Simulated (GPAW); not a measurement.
# Screening of a field by 1T-CdCl2 monolayer, part 2 of 2

Aim: the dipole that a field along the normal induces in 1T-CdCl2 monolayer.

GPAW 26.7.0; GPAW, PAW setups; layer in a repeated cell with vacuum, relaxation of atoms and in-plane cell (the session's first sound run).

So far. Step 8 (Field on): The dipole is now 0.0287 e Å, against -1.6e-4 in the run without a field. Step 9 (In a field): The dipole is now 0.0573 e Å, against -1.6e-4 in the run without a field.

## (10) Field on

Level of this step: GPAW, PAW setups; slab in vacuum (GPAW).

run.py reads:

```python
import json
import numpy as np
from ase import Atoms
from gpaw import GPAW, PW
from gpaw.external import ConstantElectricField

slab = Atoms(
    ['Cl', 'Cd', 'Cl'],
    positions=[
        [1.94569, 1.12334, 7.00000],
        [-0.00000, -0.00000, 8.44155],
        [-0.00000, 2.24669, 9.88309]],
    cell=[[3.89137, 0.0, 0.0], [-1.94569, 3.37003, 0.0], [0.0, 0.0, 16.8831]],
    pbc=[True, True, False])

slab.calc = GPAW(mode=PW(400), xc='PBE', kpts={'size': (9, 9, 1), 'gamma': True},
                 occupations={'name': 'fermi-dirac', 'width': 0.05}, nbands='160%',
                 convergence={'density': 1e-05}, maxiter=200,
                 poissonsolver={'dipolelayer': 'xy'},
                 external=ConstantElectricField(0.3, [0, 0, 1]),
                 symmetry={'tolerance': 1e-3}, txt='slab.txt')
result = {}
energy = slab.get_potential_energy()
fermi = slab.calc.get_fermi_level()
v = slab.calc.get_electrostatic_potential().mean((0, 1)) - fermi
n = slab.calc.get_pseudo_density().mean((0, 1))
L = slab.cell[2, 2]
z = np.arange(len(v)) * L / len(v)
low, high = slab.positions[:, 2].min(), slab.positions[:, 2].max()
below, above = np.interp([low - 4.8, high + 4.8], z, v)
slopes = [np.interp(x, z, np.gradient(v, z)) for x in (low - 4.8, high + 4.8)]
eps = np.array([[slab.calc.get_eigenvalues(k, s) for k in range(len(slab.calc.get_ibz_k_points()))]
                for s in range(slab.calc.get_number_of_spins())]) - fermi
top, bottom = eps[eps < 0].max(), eps[eps > 0].min()
dipole = slab.get_dipole_moment()[2]
print(f'energy {energy:.4f} eV, Fermi level {fermi:.4f} eV, dipole {dipole:.5f} e A')
print(f'potential 4.8 A off the faces, from the Fermi level: lower {below:.4f} eV, upper {above:.4f} eV')
print(f'slope of the potential there: lower {slopes[0]:.5f}, upper {slopes[1]:.5f} eV/A')
print(f'nearest levels on the mesh: {top:.4f} and {bottom:.4f} eV')
print('magnetic moment', round(slab.get_magnetic_moment(), 3))
result.update(energy=energy, fermi=fermi, dipole=dipole, below=below, above=above, slopes=slopes, edges=[top, bottom],
              z=z.tolist(), v=v.tolist(), n=n.tolist(), positions=slab.positions.tolist(),
              forces=slab.get_forces(apply_constraint=False).tolist(), moments=slab.get_magnetic_moments().tolist())
json.dump(result, open('result.json', 'w'))
```

Started as:

```sh
> OMP_NUM_THREADS=1 OPENBLAS_NUM_THREADS=1 python run.py
```

The log of the run:

```text
energy -7.7027 eV, Fermi level -2.7337 eV, dipole 0.08602 e A
potential 4.8 A off the faces, from the Fermi level: lower 6.4495 eV, upper 5.2622 eV
slope of the potential there: lower -0.00006, upper 0.00003 eV/A
nearest levels on the mesh: -2.1594 and 1.7229 eV
magnetic moment 0.0
```

Wall time 19 s (1 thread of AMD EPYC 9B45 (Zen 5), shared host); peak memory 0.26 GiB.

Electrostatic potential energy of an electron (without an applied field's), less the Fermi level, planar mean against z:

| z (Å) | electrostatic potential energy of an electron (without an applied field's), less the Fermi level, planar mean (eV) |
| --- | --- |
| 0 | 5.86 |
| 1 | 6.45 |
| 2 | 6.45 |
| 3 | 6.45 |
| 4 | 6.45 |
| 5 | 6.40 |
| 6 | 5.16 |
| 7 | -10.6 |
| 8 | -5.85 |
| 9 | -4.42 |
| 10 | -10.1 |
| 11 | 4.47 |
| 12 | 5.24 |
| 13 | 5.26 |
| 14 | 5.26 |
| 15 | 5.26 |
| 16 | 5.26 |

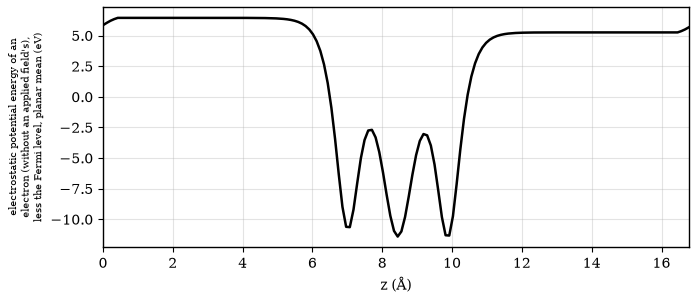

Electrostatic potential energy of an electron (without an applied field's), less the Fermi level, planar mean, plotted against z.

The dipole is now 0.0860 e Å, against -1.6e-4 in the run without a field.

## (11) The series

The members are put on one axis.

This step: induced dipole against applied field (GPAW 26.7.0).

Table of dipole along the normal by field:

| field (V/Å) | dipole along the normal (e·Å) |
| --- | --- |
| -0.200 | -0.0573 |
| -0.100 | -0.0287 |
| -0.050 | -0.0143 |
| 0.000 | -1.6e-4 |
| 0.050 | 0.0143 |
| 0.100 | 0.0287 |
| 0.200 | 0.0573 |
| 0.300 | 0.0860 |

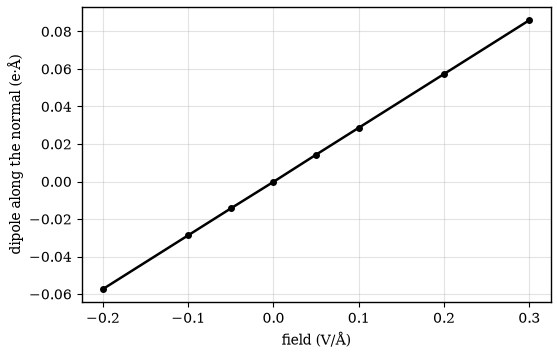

Dipole along the normal against field.

## (12) A changed run

One more run, with changed settings.

This step: GPAW, PAW setups; slab in vacuum (GPAW 26.7.0).

Changes to run.py since step 10:

```diff
@@ -4,3 +4,2 @@
 from gpaw import GPAW, PW
-from gpaw.external import ConstantElectricField
 
@@ -15,7 +14,6 @@
 
-slab.calc = GPAW(mode=PW(400), xc='PBE', kpts={'size': (9, 9, 1), 'gamma': True},
+slab.calc = GPAW(mode=PW(400), xc='PBE', kpts={'size': (1, 1, 1), 'gamma': True},
                  occupations={'name': 'fermi-dirac', 'width': 0.05}, nbands='160%',
-                 convergence={'density': 1e-05}, maxiter=200,
+                 convergence={'density': 1e-05}, maxiter=50,
                  poissonsolver={'dipolelayer': 'xy'},
-                 external=ConstantElectricField(0.3, [0, 0, 1]),
                  symmetry={'tolerance': 1e-3}, txt='slab.txt')
```

The log of the run:

```text
energy -2.6267 eV, Fermi level -2.6700 eV, dipole -0.00016 e A
potential 4.8 A off the faces, from the Fermi level: lower 5.8792 eV, upper 5.8802 eV
slope of the potential there: lower -0.00006, upper 0.00006 eV/A
nearest levels on the mesh: -1.6890 and 1.6686 eV
magnetic moment 0.0
```

Wall time 2.7 s (1 thread); peak memory 0.16 GiB.

The run finished. A setting was moved off its sound value on purpose, so it serves as a test and not as the result.

The fault put into the input: one k-point (kpts = [1, 1]).

The two runs compared:

| quantity | this run | sound run | difference |
| --- | --- | --- | --- |
| upper work function (eV) | 5.8802 | 5.7915 | 0.0888 |
| lower work function (eV) | 5.8792 | 5.7904 | 0.0888 |
| upper ionisation energy (eV) | 7.5692 | 8.0233 | -0.454 |

One result that differs is the upper ionisation energy, 7.57 eV against 8.02 eV.

## (13) Results

```json
{
  "work function, both faces (Fermi level placed in the gap by the smearing)": "5.79 eV",
  "ionisation energy from the upper face (highest filled level on the mesh)": "8.02 eV",
  "electron affinity from the upper face (lowest empty Kohn-Sham level on the mesh)": "4.12 eV",
  "dipole along the normal": "-1.6e-4 e Å, near the numerical noise",
  "induced dipole per field": "0.287 e Å per V/Å",
  "out-of-plane polarisability per area, α/(ε0 A)": "3.96 Å"
}
```

The field induces 0.287 e Å per V/Å, a polarisable thickness α/(ε0 A) of 3.96 Å beside 2.88 Å between the outermost nuclei. A perfect conductor would give the distance between its two image planes; a dielectric of thickness t gives t(1 - 1/ε). The levels nearest the Fermi level on the mesh lie 3.90 eV apart, so the slab is gapped there: the smearing puts the Fermi level inside the gap, and from either face the ionisation energy is the work function plus 2.2 eV. Both are Kohn-Sham levels on the mesh, and semilocal gaps are too small, so the affinity tends to come out too large and the ionisation energy too small. The induced dipole is linear in the field over this range. The layer's cell and atoms come from the relaxation; spin-orbit coupling and temperature are left out.

[Logs are printed without paths, hosts, clocks, repeated set-up lines and the standing remarks that a program may print on its own settings, such as how far it seeks lower states.]

[Hosts, paths, dates, database ids (printed as entryN), source tags and the programs' standing remarks are cut or masked in the printed files.]
